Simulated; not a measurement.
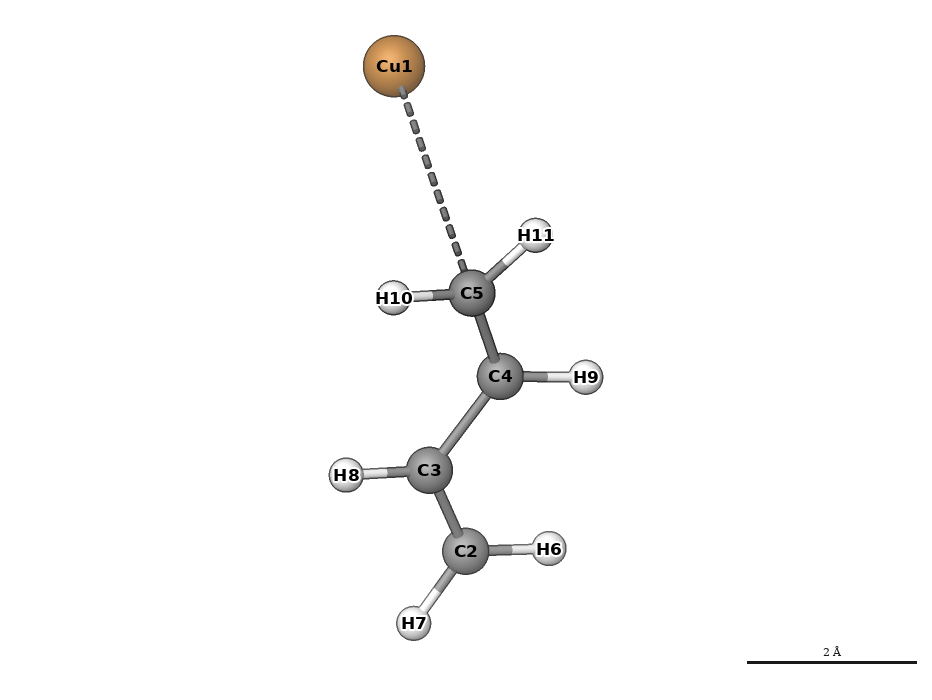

Two molecules or ions; the broken line marks their closest contact (measured against van der Waals radii). Charge +1, singlet. Geometry: a pair of rigid molecules at a changed separation. Program: an electronic-structure code.

Which two species are they?

Cu and C4H6 (`C=CC=C.[Cu+]`).

How long is the contact?

Cu1···C5 is 3.75 Å.

Give the counterpoise-corrected interaction energy (kcal/mol, monomers kept as in the pair) with ωB97M-V/def2-TZVPPD.

| level | interaction energy (kcal/mol) |
| --- | --- |
| ωB97M-V/def2-TZVPPD | −12.7 |

Timing: 3 timed runs behind this (wB97M-V/def2-TZVPPD) took 5.5 to 7 s of wall time each, on one NVIDIA H100 GPU, with 2 threads (processor not recorded). Some GPUs were shared, so the times are rough. The program was a development build.
